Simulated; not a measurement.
# TiGe2: one candidate structure, part 2 of 3

Where does TiGe2 go from the start given, marcasite type (Pnnm, No. 58)?

DFT PBE, scalar-relativistic, plane waves, PAW.

## (3) Coarse relaxation

The input, input.yaml:

```yaml
crystal:
  lattice:
    - [4.6186650356, 0.0, 0.0]
    - [0.0, 5.6370450327, 0.0]
    - [0.0, 0.0, 3.5190224714]
  atoms:
    - { symbol: Ti, position: [0.0, 0.0, 0.0] }
    - { symbol: Ti, position: [0.5, 0.5, 0.5] }
    - { symbol: Ge, position: [0.2004, 0.3787, 0.0] }
    - { symbol: Ge, position: [0.7996, 0.6213, 0.0] }
    - { symbol: Ge, position: [0.7004, 0.1213, 0.5] }
    - { symbol: Ge, position: [0.2996, 0.8787, 0.5] }
basis:
  ecutwfc: 420
kpoints:
  mp_grid: { grid: [4, 4, 6] }
hamiltonian:
  xc: pbe
scf:
  occupations: { method: gaussian, width: 0.1 }
  lower_state_search: "off"
output:
  forces: true
  stress: true
  eigenvalues: true
relax:
  adjacent_minimum: "off"
  f_tol: 0.04
  max_steps: 70
  cell: { stress_tol: 0.4 }
```

Command:

```sh
$ dft run input.yaml --threads 1 --pin off --max-ram 2560MiB --backend cpu --events-out ev --progress --plain --runs-dir out
```

Output:

```text
Warning: RAYON_NUM_THREADS=1 ignored (pool sized by the plan → 1); use --threads N
Engine: dft, x86_64-unknown-linux-gnu
Pseudopotentials: kind: paw
Pseudopotential: Ti, paw, valence charge 12, recommended cutoff 420 eV (normal), Ti.paw
Pseudopotential: Ge, paw, valence charge 14, recommended cutoff 420 eV (normal), Ge.paw
Functional definition: PBE
  parameter kappa = 0.804
  parameter beta = 0.06672455060314922
  exchange = pbe_x(kappa = kappa, mu = beta*pi^2/3)
  correlation = pbe_c(beta = beta)
Crystal: 6 atoms, lattice volume = 91.620 Å³
Basis set: ecut = 420 eV, 1775 PW (Γ), exchange–correlation on 64×80×48 points (8 copies of the dense FFT grid, shifted against one another)
Bands: 48, of which v1, the nominal top of the filled ones, is band 40 counted from 1 (39 counted from 0)
Symmetry: 8 space group operations
Space group: Pnnm (ITA 58), of the structure as read, at distance tolerance 4.5e-5 Å
k-points: 36 of 96
Non-local potential: Ti, projectors of the file, l = 0: 3, l = 1: 2, l = 2: 3, l = 3: 1
Non-local potential: Ge, projectors of the file, l = 0: 2, l = 1: 2, l = 2: 3, l = 3: 1
PAW form: soft (Blöchl's): semilocal exchange-correlation on the pseudo side does not see the compensation charge
PAW one-centre angular grid: Ti, 590 points (default); XC on 64 Gauss nodes
PAW one-centre angular grid: Ge, 590 points (default); XC on 64 Gauss nodes
Initial density: superposition of atomic densities (neutral atoms: chi_scale 0, normalization atom), corrected by the library's trained network
Initial wavefunctions: pseudopotential atomic-orbital guess
Functional: x = pbe(κ = 0.804, μ = 0.2195149727645171), c = pbe(β = 0.06672455060314922)
SCF iter   1: F=—  HF=-22172.698852 eV  |F-HF|=—  |Δ(HF+E_count)|=         —  Δρ=6.48e-3  dr2=3.23e-2  ethr=1.77e-3  ⟨swp⟩=5.8  Hψ=6940  notcnv=0
preconditioner: auto → Kerker (q_TF=auto, 2.667 Å⁻¹)  [metal: Δε(μ)=0.082 eV  Ē_g=20.954 eV  σ=0.100 eV  W_gap=0.42  n_scr=32 (ndim 8)  ℏωp=33.8 eV  f_vac=0.000  D(μ)=5.13/eV (n_scr^D=50)]
SCF iter   2: F=—  HF=-22172.694284 eV  |F-HF|=—  |Δ(HF+E_count)|=   4.57e-3  Δρ=3.45e-3  dr2=9.94e-3  ethr=4.03e-5  ⟨swp⟩=1.0  Hψ=2016  notcnv=0
SCF iter   3: F=—  HF=-22172.692774 eV  |F-HF|=—  |Δ(HF+E_count)|=   1.51e-3  Δρ=5.94e-4  dr2=3.73e-4  ethr=1.24e-5  ⟨swp⟩=2.0  Hψ=1955  notcnv=0
SCF iter   4: F=—  HF=-22172.692741 eV  |F-HF|=—  |Δ(HF+E_count)|=   3.32e-5  Δρ=1.71e-4  dr2=2.85e-5  ethr=4.67e-7  ⟨swp⟩=2.0  Hψ=2802  notcnv=0
SCF iter   5: F=—  HF=-22172.692750 eV  |F-HF|=—  |Δ(HF+E_count)|=   9.40e-6  Δρ=7.89e-5  dr2=6.27e-6  ethr=3.56e-8  ⟨swp⟩=2.0  Hψ=2801  notcnv=0
SCF iter   6: F=—  HF=-22172.692748 eV  |F-HF|=—  |Δ(HF+E_count)|=   1.87e-6  Δρ=2.83e-5  dr2=7.22e-7  ethr=7.83e-9  ⟨swp⟩=2.0  Hψ=2805  notcnv=0
SCF iter   7: F=-22172.692749 eV  HF=-22172.692749 eV  |F-HF|=9.46e-11  |Δ(HF+E_count)|=   3.48e-8  Δρ=7.27e-6  dr2=4.80e-8  ethr=1.25e-10  ⟨swp⟩=7.4  Hψ=6353  notcnv=0
SCF 1 converged in 7 iterations: F = -22172.692749 eV  dr2 = 4.80e-8
relax step   1: F+E_penalty+E_count = -22172.69274851 eV  Δ(F+E_penalty+E_count) = +0.000e0 eV  max|allowed force component| = 2.285e-1 eV/Å  Δτ_max = 0.0000 Å  P = +49.290 GPa  Ω = 91.620 Å³  (7 SCF iters, dr2 threshold 1.00e-7 eV, accepted)
Crystal: 6 atoms, lattice volume = 104.214 Å³
Basis set: ecut = 420 eV, 2031 PW (Γ), exchange–correlation on 64×80×48 points (8 copies of the dense FFT grid, shifted against one another)
Initial density: handed on by an earlier stage of this run
Initial wavefunctions: those handed on with the density
iter 1 solved again at ethr=1.14e-3 eV; its pass at ethr=3.10e-3 eV (dr2=9.14e-1 eV) is discarded
SCF iter   1: F=—  HF=-22175.659499 eV  |F-HF|=—  |Δ(HF+E_count)|=         —  Δρ=2.12e-2  dr2=9.10e-1  ethr=1.14e-3  ⟨swp⟩=1.0  Hψ=7552  notcnv=0
preconditioner: auto → Kerker (q_TF=auto, 2.611 Å⁻¹)  [metal: Δε(μ)=0.033 eV  Ē_g=18.338 eV  σ=0.100 eV  W_gap=0.18  n_scr=34 (ndim 8)  ℏωp=29.1 eV  f_vac=0.000  D(μ)=5.71/eV (n_scr^D=54)]
SCF iter   2: F=—  HF=-22175.550670 eV  |F-HF|=—  |Δ(HF+E_count)|=   1.09e-1  Δρ=9.61e-3  dr2=2.21e-1  ethr=1.14e-3  ⟨swp⟩=2.0  Hψ=2171  notcnv=0
SCF iter   3: F=—  HF=-22175.512849 eV  |F-HF|=—  |Δ(HF+E_count)|=   3.78e-2  Δρ=1.95e-3  dr2=5.97e-3  ethr=2.76e-4  ⟨swp⟩=2.0  Hψ=2250  notcnv=0
SCF iter   4: F=—  HF=-22175.512266 eV  |F-HF|=—  |Δ(HF+E_count)|=   5.83e-4  Δρ=8.85e-4  dr2=9.51e-4  ethr=7.46e-6  ⟨swp⟩=2.0  Hψ=2900  notcnv=0
SCF iter   5: F=—  HF=-22175.511759 eV  |F-HF|=—  |Δ(HF+E_count)|=   5.07e-4  Δρ=3.58e-4  dr2=2.18e-4  ethr=1.19e-6  ⟨swp⟩=2.0  Hψ=2818  notcnv=0
SCF iter   6: F=—  HF=-22175.512019 eV  |F-HF|=—  |Δ(HF+E_count)|=   2.60e-4  Δρ=9.91e-5  dr2=1.59e-5  ethr=2.72e-7  ⟨swp⟩=2.0  Hψ=2148  notcnv=0
SCF iter   7: F=—  HF=-22175.512021 eV  |F-HF|=—  |Δ(HF+E_count)|=   1.82e-6  Δρ=2.62e-5  dr2=7.74e-7  ethr=1.99e-8  ⟨swp⟩=2.0  Hψ=2158  notcnv=0
SCF iter   8: F=-22175.512021 eV  HF=-22175.512021 eV  |F-HF|=5.56e-8  |Δ(HF+E_count)|=   1.81e-8  Δρ=8.66e-6  dr2=1.07e-7  ethr=7.50e-10  ⟨swp⟩=5.2  Hψ=7084  notcnv=0
SCF 2 converged in 8 iterations: F = -22175.512021 eV  dr2 = 1.07e-7
relax step   2: F+E_penalty+E_count = -22175.51202127 eV  Δ(F+E_penalty+E_count) = -2.819e0 eV  max|allowed force component| = 1.610e-1 eV/Å  Δτ_max = 0.0163 Å  P = +24.019 GPa  Ω = 104.214 Å³  energy of the carried Pulay correction = -3.147e-3 eV  (8 SCF iters, dr2 threshold 6.00e-7 eV, accepted)
Crystal: 6 atoms, lattice volume = 115.170 Å³
Basis set: ecut = 420 eV, 2245 PW (Γ), exchange–correlation on 64×80×48 points (8 copies of the dense FFT grid, shifted against one another)
iter 1 solved again at ethr=5.50e-4 eV; its pass at ethr=3.10e-3 eV (dr2=4.40e-1 eV) is discarded
SCF iter   1: F=—  HF=-22176.770772 eV  |F-HF|=—  |Δ(HF+E_count)|=         —  Δρ=1.37e-2  dr2=4.36e-1  ethr=5.50e-4  ⟨swp⟩=1.0  Hψ=7579  notcnv=0
preconditioner: auto → Kerker (q_TF=auto, 2.568 Å⁻¹)  [metal: Δε(μ)=0.031 eV  Ē_g=17.958 eV  σ=0.100 eV  W_gap=0.17  n_scr=34 (ndim 8)  ℏωp=27.7 eV  f_vac=0.000  D(μ)=5.97/eV (n_scr^D=54)]
SCF iter   2: F=—  HF=-22176.722551 eV  |F-HF|=—  |Δ(HF+E_count)|=   4.82e-2  Δρ=6.03e-3  dr2=1.00e-1  ethr=5.45e-4  ⟨swp⟩=2.0  Hψ=2165  notcnv=0
SCF iter   3: F=—  HF=-22176.707318 eV  |F-HF|=—  |Δ(HF+E_count)|=   1.52e-2  Δρ=1.38e-3  dr2=3.36e-3  ethr=1.25e-4  ⟨swp⟩=2.0  Hψ=2009  notcnv=0
SCF iter   4: F=—  HF=-22176.707110 eV  |F-HF|=—  |Δ(HF+E_count)|=   2.08e-4  Δρ=6.71e-4  dr2=6.14e-4  ethr=4.20e-6  ⟨swp⟩=2.0  Hψ=2881  notcnv=0
SCF iter   5: F=—  HF=-22176.706754 eV  |F-HF|=—  |Δ(HF+E_count)|=   3.56e-4  Δρ=2.69e-4  dr2=1.44e-4  ethr=7.68e-7  ⟨swp⟩=2.0  Hψ=2808  notcnv=0
SCF iter   6: F=—  HF=-22176.707160 eV  |F-HF|=—  |Δ(HF+E_count)|=   4.07e-4  Δρ=7.35e-5  dr2=9.31e-6  ethr=1.80e-7  ⟨swp⟩=2.0  Hψ=2162  notcnv=0
SCF iter   7: F=—  HF=-22176.707162 eV  |F-HF|=—  |Δ(HF+E_count)|=   1.18e-6  Δρ=2.33e-5  dr2=7.08e-7  ethr=1.16e-8  ⟨swp⟩=2.0  Hψ=2888  notcnv=0
SCF iter   8: F=-22176.707162 eV  HF=-22176.707162 eV  |F-HF|=2.41e-8  |Δ(HF+E_count)|=   7.49e-8  Δρ=6.56e-6  dr2=7.08e-8  ethr=7.50e-10  ⟨swp⟩=5.1  Hψ=6706  notcnv=0
SCF 3 converged in 8 iterations: F = -22176.707162 eV  dr2 = 7.08e-8
relax step   3: F+E_penalty+E_count = -22176.70716156 eV  Δ(F+E_penalty+E_count) = -1.195e0 eV  max|allowed force component| = 1.678e-1 eV/Å  Δτ_max = 0.0188 Å  P = +10.100 GPa  Ω = 115.170 Å³  energy of the carried Pulay correction = -5.575e-3 eV  (8 SCF iters, dr2 threshold 6.00e-7 eV, accepted)
[... from here on, the SCF cycles and remarks between the steps are left out ...]
relax step   4: F+E_penalty+E_count = -22177.12382907 eV  Δ(F+E_penalty+E_count) = -4.167e-1 eV  max|allowed force component| = 2.408e-1 eV/Å  Δτ_max = 0.0285 Å  P = +2.976 GPa  Ω = 122.349 Å³  energy of the carried Pulay correction = -7.033e-3 eV  (7 SCF iters, dr2 threshold 6.00e-7 eV, accepted)
relax step   5: F+E_penalty+E_count = -22177.45847265 eV  Δ(F+E_penalty+E_count) = -3.346e-1 eV  max|allowed force component| = 4.310e-1 eV/Å  Δτ_max = 0.0672 Å  P = -0.696 GPa  Ω = 124.604 Å³  energy of the carried Pulay correction = -7.472e-3 eV  (7 SCF iters, dr2 threshold 6.00e-7 eV, accepted)
relax step   6: F+E_penalty+E_count = -22177.83425361 eV  Δ(F+E_penalty+E_count) = -3.758e-1 eV  max|allowed force component| = 4.917e-1 eV/Å  Δτ_max = 0.0949 Å  P = -4.603 GPa  Ω = 124.964 Å³  energy of the carried Pulay correction = -7.541e-3 eV  (7 SCF iters, dr2 threshold 6.00e-7 eV, accepted)
relax step   7: F+E_penalty+E_count = -22178.19563908 eV  Δ(F+E_penalty+E_count) = -3.614e-1 eV  max|allowed force component| = 4.813e-1 eV/Å  Δτ_max = 0.0908 Å  P = -3.236 GPa  Ω = 120.101 Å³  energy of the carried Pulay correction = -6.587e-3 eV  (7 SCF iters, dr2 threshold 6.00e-7 eV, accepted)
relax step   8: F+E_penalty+E_count = -22178.46003401 eV  Δ(F+E_penalty+E_count) = -2.644e-1 eV  max|allowed force component| = 4.203e-1 eV/Å  Δτ_max = 0.1111 Å  P = +0.106 GPa  Ω = 114.237 Å³  energy of the carried Pulay correction = -5.378e-3 eV  (8 SCF iters, dr2 threshold 6.00e-7 eV, accepted)
relax step   9: F+E_penalty+E_count = -22178.65840702 eV  Δ(F+E_penalty+E_count) = -1.984e-1 eV  max|allowed force component| = 9.295e-2 eV/Å  Δτ_max = 0.2000 Å  P = +1.215 GPa  Ω = 112.934 Å³  energy of the carried Pulay correction = -5.100e-3 eV  (7 SCF iters, dr2 threshold 6.00e-7 eV, accepted)
relax step  10: F+E_penalty+E_count = -22178.68260054 eV  Δ(F+E_penalty+E_count) = -2.419e-2 eV  max|allowed force component| = 7.006e-2 eV/Å  Δτ_max = 0.0307 Å  P = +0.426 GPa  Ω = 113.450 Å³  energy of the carried Pulay correction = -5.211e-3 eV  (6 SCF iters, dr2 threshold 6.00e-7 eV, accepted)
relax step  11: F+E_penalty+E_count = -22178.68882276 eV  Δ(F+E_penalty+E_count) = -6.222e-3 eV  max|allowed force component| = 1.972e-2 eV/Å  Δτ_max = 0.0494 Å  P = -0.271 GPa  Ω = 113.658 Å³  energy of the carried Pulay correction = -5.255e-3 eV  (5 SCF iters, dr2 threshold 6.00e-7 eV, accepted)
relax step  12: F+E_penalty+E_count = -22178.68924974 eV  Δ(F+E_penalty+E_count) = -4.270e-4 eV  max|allowed force component| = 7.404e-3 eV/Å  Δτ_max = 0.0130 Å  P = +0.231 GPa  Ω = 113.502 Å³  energy of the carried Pulay correction = -5.222e-3 eV  (5 SCF iters, dr2 threshold 6.00e-7 eV, accepted)
relax step  13: F+E_penalty+E_count = -22178.69021233 eV  Δ(F+E_penalty+E_count) = -9.626e-4 eV  max|allowed force component| = 7.605e-4 eV/Å  Δτ_max = 0.0035 Å  P = +0.010 GPa  Ω = 113.570 Å³  energy of the carried Pulay correction = -5.236e-3 eV  (4 SCF iters, dr2 threshold 6.00e-7 eV, accepted)
relax step  14: F+E_penalty+E_count = -22178.98828040 eV  Δ(F+E_penalty+E_count) = -2.981e-1 eV  max|allowed force component| = 2.817e-2 eV/Å  Δτ_max = 0.0000 Å  P = +3.993 GPa  Ω = 113.570 Å³  stress off target by 7.13e0 GPa  SCF on the basis re-selected at this cell (its energy is not comparable with the rows above)  (8 SCF iters)
relax step  15: F+E_penalty+E_count = -22179.07494022 eV  Δ(F+E_penalty+E_count) = -8.666e-2 eV  max|allowed force component| = 1.202e-2 eV/Å  Δτ_max = 0.0029 Å  P = +1.209 GPa  Ω = 116.756 Å³  energy of the carried Pulay correction = -6.626e-4 eV  (6 SCF iters, dr2 threshold 6.00e-7 eV, accepted)
relax step  16: F+E_penalty+E_count = -22179.08644844 eV  Δ(F+E_penalty+E_count) = -1.151e-2 eV  max|allowed force component| = 1.674e-2 eV/Å  Δτ_max = 0.0057 Å  P = -0.133 GPa  Ω = 118.447 Å³  energy of the carried Pulay correction = -1.126e-3 eV  (5 SCF iters, dr2 threshold 6.00e-7 eV, accepted)
iter 1 solved again at ethr=9.21e-8 eV; its pass at ethr=3.10e-3 eV (dr2=7.37e-5 eV) is discarded
SCF iter   1: F=—  HF=-22179.071379 eV  |F-HF|=—  |Δ(HF+E_count)|=         —  Δρ=1.25e-3  dr2=4.80e-5  ethr=9.21e-8  ⟨swp⟩=2.9  Hψ=10280  notcnv=0
preconditioner: auto → LDOS  [metal: Δε(μ)=0.020 eV  Ē_g=17.935 eV  σ=0.100 eV  W_gap=0.11  n_scr=32 (ndim 8)  ℏωp=27.3 eV  f_vac=0.019  D(μ)=5.53/eV (n_scr^D=42)  β→1.0]
SCF iter   2: F=—  HF=-22179.087333 eV  |F-HF|=—  |Δ(HF+E_count)|=   1.60e-2  Δρ=6.56e-5  dr2=1.00e-5  ethr=6.00e-8  ⟨swp⟩=2.5  Hψ=2207  notcnv=0
SCF iter   3: F=—  HF=-22179.087332 eV  |F-HF|=—  |Δ(HF+E_count)|=   1.55e-7  Δρ=2.26e-5  dr2=9.10e-7  ethr=1.26e-8  ⟨swp⟩=2.0  Hψ=2090  notcnv=0
SCF iter   4: F=—  HF=-22179.087333 eV  |F-HF|=—  |Δ(HF+E_count)|=   1.78e-7  Δρ=1.56e-5  dr2=2.45e-7  ethr=1.14e-9  ⟨swp⟩=2.0  Hψ=2904  notcnv=0
SCF iter   5: F=—  HF=-22179.087332 eV  |F-HF|=—  |Δ(HF+E_count)|=   1.29e-7  Δρ=3.59e-6  dr2=1.32e-8  ethr=3.06e-10  ⟨swp⟩=2.0  Hψ=2887  notcnv=0
SCF iter   6: F=-22179.087332 eV  HF=-22179.087332 eV  |F-HF|=6.77e-10  |Δ(HF+E_count)|=   1.94e-9  Δρ=1.12e-6  dr2=9.23e-10  ethr=4.80e-12  ⟨swp⟩=4.1  Hψ=5550  notcnv=0
SCF 17 converged in 6 iterations: F = -22179.087332 eV  dr2 = 9.23e-10
relax step  17: F+E_penalty+E_count = -22179.08733245 eV  Δ(F+E_penalty+E_count) = -8.840e-4 eV  max|allowed force component| = 1.702e-2 eV/Å  Δτ_max = 0.0000 Å  P = -0.149 GPa  Ω = 118.447 Å³  stress off target by 2.44e-1 GPa  SCF on the basis re-selected at this cell (its energy is not comparable with the rows above)  (6 SCF iters)
basis re-selected at this cell: Δ(F+E_penalty+E_count) = -8.840e-4 eV, ΔP = -0.016 GPa vs the last step (what re-selecting the basis moved, of the pressure what is left beyond the Pulay correction that the steps carried, after the strain that the cell walked since its last selection, with what the two solves' SCF thresholds leave and, on support functions, any second-order correction that the steps lacked; it is no measure of the basis error at this ecutwfc). This SCF's stress stands 2.44e-1 GPa from its target on what of the cell is left free (relax.cell.stress_tol is 4.00e-1 GPa) and its largest allowed force component is 1.70e-2 eV/Å (relax.f_tol is 4.00e-2 eV/Å): within both
SCF converged after 6 iterations
Free energy (F): -22179.087332 eV
Harris-Foulkes:  -22179.087332 eV  (|F-HF|=6.77e-10)
Internal energy: -22179.059687 eV  (E = F + TS)
E sigma→0 (E₀):  -22179.073509 eV
Entropy (-TS):   -0.027646 eV (-4.608 meV/atom)
Fermi energy:    10.526141 eV
--- Per-component energies (eV) ---
  E_band       = -859.769892
  E_kinetic    = 988.653708
  E_local      = -11000.626401  (includes V_loc(G=0)·N_el)
  E_nonlocal   = 1686.988274
  E_hartree    = 4776.149728
  E_xc         = -497.083555
  E_vxc        = -502.056210  (∫ρ·V_xc dr)
  E_paw        = -10170.174451  (= ΣΔE_a)
  E_vpaw       = -1585.030007  (= ΣTr[D̂ρ^β])
  E_aug_tail   = 0.001297  (compensation charges beyond the density's cutoff)
  E_ewald      = -7962.968286
  E_smearing   = -0.027646  (= −TS)
  E_closure    = 0.000000  (closes the sum)
  Σ components = -22179.087332   (vs F -22179.087332, Δ=0.00e0)
--- Forces (eV/Å), atoms counted from 1 ---
  atom   1  Ti     0.00000000     0.00000000     0.00000000
  atom   2  Ti     0.00000000     0.00000000     0.00000000
  atom   3  Ge    -0.01702138    -0.00036069     0.00000000
  atom   4  Ge     0.01702138     0.00036069     0.00000000
  atom   5  Ge    -0.01702138     0.00036069     0.00000000
  atom   6  Ge     0.01702138    -0.00036069     0.00000000
  max |Σ_I F_I| component: 3.47e-18 eV/Å
--- Stress (GPa, compression-positive) ---
       -0.243639       0.000000       0.000000
        0.000000      -0.001720       0.000000
        0.000000       0.000000      -0.202288
  P = ⅓ Tr σ = -0.1492 GPa (-1.492 kbar)
--- Band table (eV; the first three rows and the last of 36) ---
  k-point 0: bands = ["-46.6911", "-46.6904", "-23.0207", "-23.0173", "-22.9880", "-22.9781", "-22.9376", "-22.9323", "-13.8510", "-13.8309", "-13.7746", "-13.7690", "-13.7610", "-13.7603", "-13.7514", "-13.7474", "-13.7399", "-13.7304", "-13.7197", "-13.7121", "-13.7037", "-13.6991", "-13.6965", "-13.6882", "-13.6828", "-13.6753", "-13.6505", "-13.6276", "-0.8614", "2.1328", "2.5615", "5.6714", "6.3820", "6.9181", "7.2801", "7.6612", "8.3992", "8.5922", "10.3084", "10.7942", "10.8982", "10.9155", "10.9711", "11.3980", "12.5270", "12.8106", "12.8821", "13.6721"]
  k-point 1: bands = ["-46.6910", "-46.6904", "-23.0230", "-23.0201", "-22.9870", "-22.9784", "-22.9370", "-22.9325", "-13.8492", "-13.8319", "-13.7744", "-13.7706", "-13.7632", "-13.7622", "-13.7463", "-13.7441", "-13.7362", "-13.7294", "-13.7203", "-13.7141", "-13.7014", "-13.6981", "-13.6958", "-13.6901", "-13.6874", "-13.6788", "-13.6487", "-13.6289", "-0.6563", "2.0142", "2.6908", "5.6845", "5.8730", "7.0887", "7.2874", "7.8540", "7.9982", "9.2118", "10.3441", "10.3885", "10.6402", "10.7044", "11.3813", "11.4320", "12.3886", "12.5079", "12.8374", "13.3238"]
  k-point 2: bands = ["-46.6907", "-46.6903", "-23.0274", "-23.0257", "-22.9845", "-22.9796", "-22.9357", "-22.9331", "-13.8447", "-13.8349", "-13.7732", "-13.7728", "-13.7689", "-13.7654", "-13.7367", "-13.7334", "-13.7264", "-13.7259", "-13.7230", "-13.7178", "-13.6998", "-13.6977", "-13.6976", "-13.6952", "-13.6948", "-13.6857", "-13.6440", "-13.6324", "-0.0771", "1.5505", "3.0805", "4.6292", "6.2528", "7.1195", "7.5900", "7.8360", "8.4051", "9.3781", "9.8885", "10.0820", "10.6129", "10.6744", "11.5393", "11.5480", "11.6490", "12.0788", "12.4712", "12.8780"]
  k-point 35: bands = ["-46.6904", "-46.6904", "-23.0290", "-23.0290", "-22.9811", "-22.9811", "-22.9363", "-22.9363", "-13.8218", "-13.8218", "-13.7675", "-13.7675", "-13.7633", "-13.7633", "-13.7332", "-13.7332", "-13.7288", "-13.7288", "-13.7111", "-13.7111", "-13.7055", "-13.7055", "-13.7054", "-13.7054", "-13.6989", "-13.6989", "-13.6533", "-13.6533", "1.4966", "1.4966", "3.0026", "3.0026", "6.4854", "6.4854", "6.5477", "6.5477", "9.0604", "9.0604", "10.0220", "10.0220", "10.7495", "10.7495", "11.3752", "11.3752", "11.9512", "11.9512", "14.1134", "14.1134"]
--- Relaxed structure (15 steps of the walk, 15 accepted, 2 SCFs on fresh bases) ---
  F+E_penalty+E_count = -22179.08733245 eV   max|allowed force component| = 1.702e-2 eV/Å   (the final SCF, on the basis selected at the relaxed cell)
  cell:  # Å, volume = 118.4473 Å³
    - [5.82881289276671, 0.0, 0.0]
    - [0.0, 4.892926250395398, 0.0]
    - [0.0, 0.0, 4.153138078145866]
  atoms:
    - { symbol: Ti, position: [9.389744994526629e-20, 0.0, 0.0] }
    - { symbol: Ti, position: [0.5, 0.5, 0.5] }
    - { symbol: Ge, position: [0.21789871842206926, 0.50003735359498, 0.0] }
    - { symbol: Ge, position: [0.7821012815779306, 0.4999626464050199, 0.0] }
    - { symbol: Ge, position: [0.7178987184220696, -3.7353594980090986e-5, 0.5] }
    - { symbol: Ge, position: [0.28210128157793074, 1.0000373535949805, 0.5] }
```

Wall time 3.8 min (1 thread of Intel Xeon Platinum 8259CL at 2.50GHz (Skylake/Cascade Lake), shared host); peak memory 0.52 GiB.

Step by step:

```csv
step,E - E(step 1) (eV/cell),largest force component (eV/Å),pressure (GPa),volume (Å³)
1,0.0000,0.2285,49.29,91.62
2,-2.8193,0.1610,24.02,104.21
3,-4.0144,0.1678,10.10,115.17
4,-4.4311,0.2408,2.98,122.35
5,-4.7657,0.4310,-0.70,124.60
6,-5.1415,0.4917,-4.60,124.96
7,-5.5029,0.4813,-3.24,120.10
8,-5.7673,0.4203,0.11,114.24
9,-5.9657,0.0930,1.21,112.93
10,-5.9899,0.0701,0.43,113.45
11,-5.9961,0.0197,-0.27,113.66
12,-5.9965,0.0074,0.23,113.50
13,-5.9975,0.0008,0.01,113.57
14,-6.2955,0.0282,3.99,113.57
15,-6.3822,0.0120,1.21,116.76
16,-6.3937,0.0167,-0.13,118.45
17,-6.3946,0.0170,-0.15,118.45
```

Step 1 is the start. Steps 14, 17 each repeat the geometry before them on a plane-wave basis chosen anew, so the energy can jump there without any move.

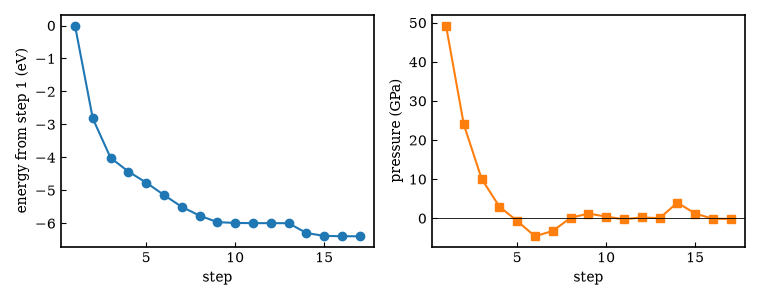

Energy and pressure along the relaxation.

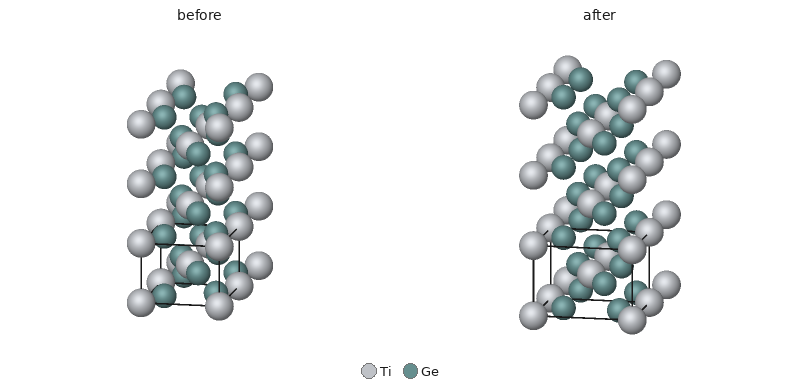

The structure before (left) and after (right) the relaxation, drawn at the same scale.

|  | before | after | change |
| --- | --- | --- | --- |
| a (Å) | 4.619 | 5.829 | +26.2 % |
| b (Å) | 5.637 | 4.893 | -13.2 % |
| c (Å) | 3.519 | 4.153 | +18.0 % |
| volume (Å³/atom) | 15.27 | 19.74 | +29.3 % |
| shortest distance (Å) | 2.302 | 2.540 | +10.4 % |
| space group (0.01 Å) | Pnnm | Immm | changed |

(Part 2 of 3 ends here.)
